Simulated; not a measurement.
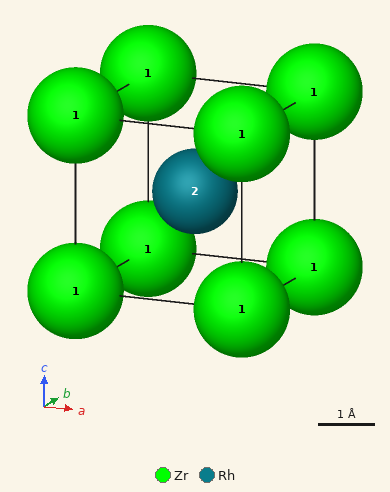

Fig. 1: The structure (spheres-only view of the cell of the calculation, seen slightly off an axis; atoms are numbered from 1 in the order of the input).

# ZrRh: single-point calculation

System: ZrRh (2 atoms in the cell).
Method: DFT PBE, scalar-relativistic, plane waves, PAW, no spin polarisation.

It belongs to a series of runs on one base structure; here: volume 17.834 Å³/atom. Figures and captions count atoms from 1; the log counts them from 0 in places.

The input
```yaml
crystal:
  lattice:
    - [3.2917637538, 0.0, 0.0]
    - [0.0, 3.2917637538, 0.0]
    - [0.0, 0.0, 3.2917637538]
  atoms:
    - { symbol: Zr, position: [0.0, 0.0, 0.0] }
    - { symbol: Rh, position: [0.5, 0.5, 0.5] }
basis:
  ecutwfc: 420
  ecutrho_ratio: 4
kpoints:
  mp_grid: { grid: [10, 10, 10] }
hamiltonian:
  xc: pbe
scf:
  occupations: { method: gaussian, width: 0.05 }
output:
  forces: true
  stress: true
  eigenvalues: true
```

Run on 8 threads of Intel Xeon @ 2.50GHz (Skylake/Cascade Lake), 189 GiB of memory available, shared host.

Command:
```bash
dft run input.yaml --threads 8 --pin off --max-ram 15360MiB --backend cpu --events-out ev --progress --plain --runs-dir out
```

Log
```
Engine: dft, x86_64-unknown-linux-gnu
Pseudopotentials: kind: paw
Pseudopotential: Zr, paw, valence charge 12, recommended cutoff 420 eV (normal), Zr.paw
Pseudopotential: Rh, paw, valence charge 17, recommended cutoff 420 eV (normal), Rh.paw
Functional definition: PBE
  parameter kappa = 0.804
  parameter beta = 0.06672455060314922
  exchange = pbe_x(kappa = kappa, mu = beta*pi^2/3)
  correlation = pbe_c(beta = beta)
Crystal: 2 atoms, lattice volume = 35.669 Å³
Basis set: ecut = 420 eV, 739 PW (Γ), exchange–correlation on 48×48×48 points (8 copies of the dense FFT grid, shifted against one another)
Bands: 19, of which v1, the nominal top of the filled ones, is band 15 counted from 1 (14 counted from 0)
Symmetry: 48 space group operations
Space group: Pm-3m (ITA 221), of the structure as read, at distance tolerance 3.3e-5 Å
k-points: 56 of 1000
Non-local potential: Zr, projectors of the file, l = 0: 3, l = 1: 2, l = 2: 2, l = 3: 2
Non-local potential: Rh, projectors of the file, l = 0: 3, l = 1: 2, l = 2: 2, l = 3: 1
PAW form: soft (Blöchl's): semilocal exchange-correlation on the pseudo side does not see the compensation charge
PAW one-centre angular grid: Zr, 590 points (default); XC on 64 Gauss nodes
PAW one-centre angular grid: Rh, 590 points (default); XC on 64 Gauss nodes
Initial density: superposition of atomic densities (neutral atoms: chi_scale 0, normalization atom), corrected by the library's trained network
Initial wavefunctions: pseudopotential atomic-orbital guess
Functional: x = pbe(κ = 0.804, μ = 0.2195149727645171), c = pbe(β = 0.06672455060314922)
SCF iter   1: F=—  HF=-10588.249707 eV  |F-HF|=—  |Δ(HF+E_count)|=         —  Δρ=2.86e-3  dr2=2.25e-3  ethr=1.77e-3  ⟨swp⟩=4.4  Hψ=4268  notcnv=0
preconditioner: auto → none  [insulator: Δε(μ)=0.136 eV  Ē_g=5.088 eV  σ=0.050 eV  W_gap=0.78  n_scr=6 (ndim 8)  ℏωp=22.4 eV  f_vac=0.000  D(μ)=1.01/eV (n_scr^D=6)  ε∞_Penn≈20.4]
SCF iter   2: F=—  HF=-10588.250470 eV  |F-HF|=—  |Δ(HF+E_count)|=   7.64e-4  Δρ=1.13e-3  dr2=2.58e-4  ethr=7.76e-6  ⟨swp⟩=2.1  Hψ=1898  notcnv=0
SCF iter   3: F=—  HF=-10588.250482 eV  |F-HF|=—  |Δ(HF+E_count)|=   1.18e-5  Δρ=2.91e-4  dr2=2.67e-5  ethr=8.91e-7  ⟨swp⟩=1.2  Hψ=1073  notcnv=0
SCF iter   4: F=—  HF=-10588.250487 eV  |F-HF|=—  |Δ(HF+E_count)|=   5.15e-6  Δρ=3.62e-5  dr2=1.96e-7  ethr=9.19e-8  ⟨swp⟩=1.8  Hψ=1236  notcnv=0
iter 5 did not close the SCF: its close was put off for the readings that it lacked (scf_convergence_deferred on its scf_iter line)
SCF iter   5: F=-10588.250487 eV  HF=-10588.250487 eV  |F-HF|=4.34e-9  |Δ(HF+E_count)|=   5.91e-8  Δρ=5.49e-6  dr2=6.69e-9  ethr=6.76e-10  ⟨swp⟩=2.4  Hψ=1775  notcnv=0
SCF iter   6: F=-10588.250487 eV  HF=-10588.250487 eV  |F-HF|=8.73e-11  |Δ(HF+E_count)|=  2.44e-10  Δρ=8.74e-7  dr2=1.64e-10  ethr=2.31e-11  ⟨swp⟩=3.0  Hψ=3439  notcnv=0
SCF 1 converged in 6 iterations: F = -10588.250487 eV  dr2 = 1.64e-10
  greatest PAW one-centre occupation: 1.000 electrons in one spin orbital (limit 2), on the Rh atom at site 1 (counted from 0), in its partial waves of l = 0
SCF converged after 6 iterations
Free energy (F): -10588.250487 eV
Harris-Foulkes:  -10588.250487 eV  (|F-HF|=8.73e-11)
Internal energy: -10588.249226 eV  (E = F + TS)
E sigma→0 (E₀):  -10588.249857 eV
Entropy (-TS):   -0.001261 eV (-0.631 meV/atom)
Fermi energy:    18.229161 eV
--- Per-component energies (eV) ---
  E_band       = -211.395877
  E_kinetic    = 907.552328
  E_local      = -2473.732957  (includes V_loc(G=0)·N_el)
  E_nonlocal   = 435.064439
  E_hartree    = 871.315516
  E_xc         = -384.341788
  E_vxc        = -470.478137  (∫ρ·V_xc dr)
  E_paw        = -6541.357394  (= ΣΔE_a)
  E_vpaw       = -352.433968  (= ΣTr[D̂ρ^β])
  E_aug_tail   = 0.000886  (compensation charges beyond the density's cutoff)
  E_ewald      = -3402.750256
  E_smearing   = -0.001261  (= −TS)
  E_closure    = -0.000000  (closes the sum)
  Σ components = -10588.250487   (vs F -10588.250487, Δ=0.00e0)
--- Forces (eV/Å), atoms counted from 1 ---
  atom   1  Zr    -0.00000000    -0.00000000     0.00000000
  atom   2  Rh     0.00000000    -0.00000000     0.00000000
  max |Σ_I F_I| component: 1.34e-29 eV/Å
--- Stress (GPa, compression-positive) ---
        0.164008       0.000000       0.000000
        0.000000       0.164008       0.000000
        0.000000       0.000000       0.164008
  P = ⅓ Tr σ = 0.1640 GPa (1.640 kbar)
--- Band table (eV; the first three rows and the last of 56) ---
  k-point 0: bands = ["-60.4631", "-31.1671", "-28.3569", "-28.3569", "-28.3569", "-9.0024", "-9.0024", "-9.0024", "11.2140", "13.2211", "13.2211", "15.8177", "15.8177", "15.8177", "19.1967", "19.1967", "22.2479", "22.2479", "22.2479"]
  k-point 1: bands = ["-60.4629", "-31.1653", "-28.3593", "-28.3564", "-28.3564", "-9.0460", "-9.0004", "-9.0004", "11.4112", "13.3085", "13.3619", "15.8002", "15.8002", "15.8610", "19.0167", "19.2647", "21.6829", "21.6829", "22.1507"]
  k-point 2: bands = ["-60.4623", "-31.1605", "-28.3654", "-28.3552", "-28.3552", "-9.1586", "-8.9951", "-8.9951", "11.9715", "13.5617", "13.7370", "15.7619", "15.7619", "15.9799", "18.5284", "19.3919", "20.6663", "20.6663", "21.8941"]
  k-point 55: bands = ["-60.4561", "-31.0646", "-28.3930", "-28.3930", "-28.3930", "-9.3426", "-9.3426", "-9.3426", "14.8928", "14.8928", "14.8928", "15.9779", "15.9779", "15.9779", "17.1844", "17.1844", "22.8278", "22.8278", "23.6461"]
```

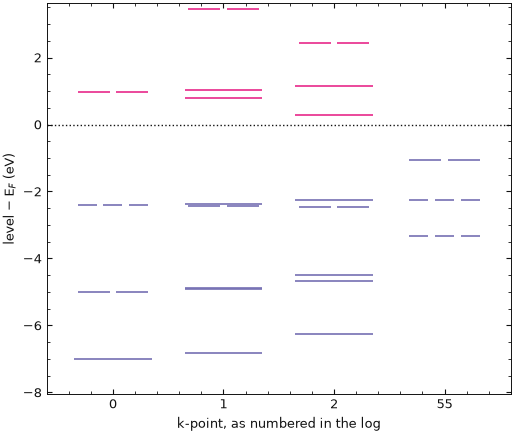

Fig. 2: Kohn–Sham levels near the Fermi level (dotted) at the few k-points that the log prints; levels within 0.02 eV of each other stand side by side. The system is metallic on the full mesh.

Summary

```tsv
quantity	value
outcome	converged
space group (tolerance 0.01 Å)	Pm-3m (221)
electrons treated	29
free energy	−10588.2505 eV
Fermi energy	18.229 eV
gap on the k-point mesh	none (metallic)
pressure	0.16 GPa
largest force (length of the vector)	under 0.001 eV/Å
wall time	1.3 s (CPU time 5 s)
peak memory	0.4 GiB
```
